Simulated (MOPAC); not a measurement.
**AM1 run of C2H3Si (SMILES [C]#C[SiH3])**

Aim: the vertical ionisation energy of C2H3Si at AM1, from 2 runs. 

The results are computed with MOPAC 23.2.5.

15 further runs of the same task are left out: 2 that didn't finish, 13 set aside as unsound or not needed.

### 1 The molecule

C2H3Si has 6 atoms, charge 0, and is taken as a doublet. As SMILES, `[C]#C[SiH3]`. Geometry: optimised at AM1.

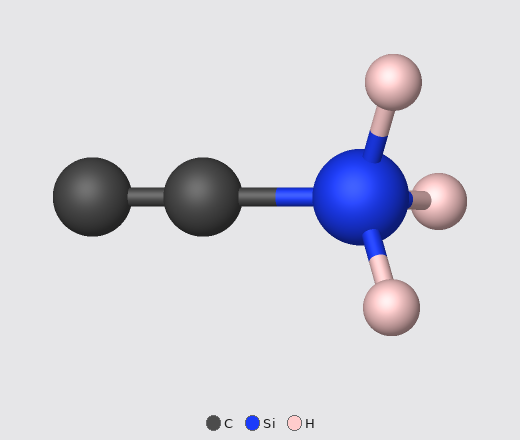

The structure, seen from a chosen angle (carbon dark grey, silicon blue, hydrogen pink).

### 2 Vibrational wavenumbers at AM1

The input, mol.mop:

```
am1 uhf thermo(200,600,200) force aux(precision=6) threads=1
C2H3Si

C 1.066859 1 -1.893954 1 1.035730 1
C 0.536776 1 -0.953683 1 0.515765 1
Si -0.217567 1 0.387823 1 -0.224412 1
H -1.411762 1 -0.035772 1 -0.954494 1
H 0.696825 1 1.032819 1 -1.166024 1
H -0.614654 1 1.370611 1 0.783187 1
```

Started as:

```
$ mopac mol.mop
```

mol.out:

```text
MOPAC v23.2.5
AM1 CALCULATION RESULTS
[...]
           Empirical Formula: C2 H3 Si  =     6 atoms
      MOLECULAR POINT GROUP   :   C3v
[...]
 DIPOLE           X         Y         Z       TOTAL
 POINT-CHG.     1.914     0.002     0.000     1.914
 HYBRID        -1.442    -0.001    -0.000     1.442
 SUM            0.471     0.001     0.000     0.471
          GRADIENT NORM =   0.08093
[...]
          ZERO POINT ENERGY      19.766 KCAL/MOL
[...]
 FREQUENCY           284.12         C 1 -- C 2         +39.0% (110.4%)      0.0%
[...]
 FREQUENCY           605.42         Si3 -- H 4         +34.4% ( 68.8%)     11.5%
[...]
 FREQUENCY           828.21         Si3 -- H 6         +43.7% ( 52.4%)      0.6%
[...]
 FREQUENCY          2162.26         C 1 -- C 2         +75.1% ( 99.5%)    100.0%
[...]
 FREQUENCY          2244.49         Si3 -- H 4         +60.0% ( 78.0%)     99.3%
[...]
 FREQUENCY          2247.70         Si3 -- H 5         +33.1% ( 56.9%)     98.1%
[...]
   TEMP. (K)   PARTITION FUNCTION   H.O.F.    ENTHALPY  HEAT CAPACITY ENTROPY
                                   KCAL/MOL   CAL/MOLE    CAL/K/MOL  CAL/K/MOL
 298.00  VIB.     0.2206D+01                   960.8097     8.1729     4.7964
         ROT.     0.5302D+04                   888.2803     2.9808    20.0226
         INT.     0.1170D+05                  1849.0900    11.1537    24.8190
         TRA.     0.3957D+27                  1480.4672     4.9680    37.9408
         TOT.                      124.353    3329.5572    16.1217    62.7598
 200.00  VIB.     0.1376D+01                   320.5564     4.7594     2.2365
         ROT.     0.2915D+04                   596.1613     2.9808    18.8339
[...]
           FORCE CONSTANT IN CARTESIAN COORDINATES (Millidynes/A)
    ATOM   CHEMICAL       X               Y               Z
   NUMBER   SYMBOL  FORCE CONSTANT  FORCE CONSTANT  FORCE CONSTANT
      1       C       15.833707        0.175165        0.175156
      2       C       19.044570        0.792569        0.792558
      3      Si        5.018338        4.272312        4.272311
      4       H        0.598677        2.515374        0.283982
      5       H        0.596830        0.545950        2.255254
      6       H        0.596480        1.139732        1.661821
[...]
 * JOB ENDED NORMALLY *
[...]
```

Wall time 0.04 s (1 thread of Intel Xeon 6975P-C (Granite Rapids), shared host).

### 3 The singlet cation: a single-point energy at AM1

The input, c2h3si.mop:

```
CHARGE=1 1SCF DISP SINGLET AM1 AUX(PRECISION=6) T=10M THREADS=1
energy of C2H3Si

C      1.066859 +1    -1.893954 +1     1.035730 +1
C      0.536776 +1    -0.953683 +1     0.515765 +1
Si    -0.217567 +1     0.387823 +1    -0.224412 +1
H     -1.411762 +1    -0.035772 +1    -0.954494 +1
H      0.696825 +1     1.032819 +1    -1.166024 +1
H     -0.614654 +1     1.370611 +1     0.783187 +1
```

Started as:

```
$ mopac c2h3si.mop
```

c2h3si.out:

```text
MOPAC v23.2.5
AM1 CALCULATION RESULTS
[...]
           Empirical Formula: C2 H3 Si  =     6 atoms
      MOLECULAR POINT GROUP   :   C3v
[...]
     SCF FIELD WAS ACHIEVED
[...]
                              SUM =        415.83358 KCAL/MOL = FINAL HEAT OF FORMATION
          TOTAL ENERGY            =       -363.08965 EV
          ELECTRONIC ENERGY       =       -911.21452 EV
          CORE-CORE REPULSION     =        548.12487 EV
          COSMO AREA              =        106.27 SQUARE ANGSTROMS
          COSMO VOLUME            =         92.66 CUBIC ANGSTROMS
          IONIZATION POTENTIAL    =         17.005348 EV
          HOMO LUMO ENERGIES (EV) =        -17.005-11.681
          NO. OF FILLED LEVELS    =          7
          MOLECULAR WEIGHT        =         55.1312         POINT GROUP:  C3v
[...]
                             CARTESIAN COORDINATES
   1    C        1.066859000    -1.893954000     1.035730000
   2    C        0.536776000    -0.953683000     0.515765000
   3   Si       -0.217567000     0.387823000    -0.224412000
   4    H       -1.411762000    -0.035772000    -0.954494000
   5    H        0.696825000     1.032819000    -1.166024000
   6    H       -0.614654000     1.370611000     0.783187000
           Empirical Formula: C2 H3 Si  =     6 atoms
      MOLECULAR POINT GROUP   :   C3v
[...]
              NET ATOMIC CHARGES AND DIPOLE CONTRIBUTIONS
  ATOM NO.   TYPE          CHARGE      No. of ELECS.   s-Pop       p-Pop
    1          C           0.447954        3.5520     1.31987     2.23218
    2          C          -0.147469        4.1475     1.40766     2.73981
    3         Si           0.964608        3.0354     0.84018     2.19522
    4          H          -0.090570        1.0906     1.09057
    5          H          -0.087187        1.0872     1.08719
    6          H          -0.087336        1.0873     1.08734
 DIPOLE           X         Y         Z       TOTAL
 POINT-CHG.     0.458    -0.772     0.441     1.000
 HYBRID         1.324    -2.259     1.281     2.916
 SUM            1.783    -3.031     1.723     3.916
[...]
 * JOB ENDED NORMALLY *
[...]
```

It took 0.04 s on 1 thread of Intel Xeon 6975P-C (Granite Rapids), shared host.

### 4 Results

Level: AM1.

```
                                          quantity           value
                     run 2, AM1: heat of formation  124.4 kcal/mol
                      singlet cation: total energy    -13.34330 Eh
                       singlet cation: HOMO energy       -17.00 eV
                       singlet cation: LUMO energy       -11.68 eV
                     singlet cation: HOMO–LUMO gap         5.32 eV
                 singlet cation: heat of formation  415.8 kcal/mol
vertical ionisation energy (to the singlet cation)       12.640 eV
```

In words: Removing an electron at fixed nuclei costs 12.64 eV (1220 kJ/mol). Only the singlet of the ionised species was computed; a triplet could lie lower.
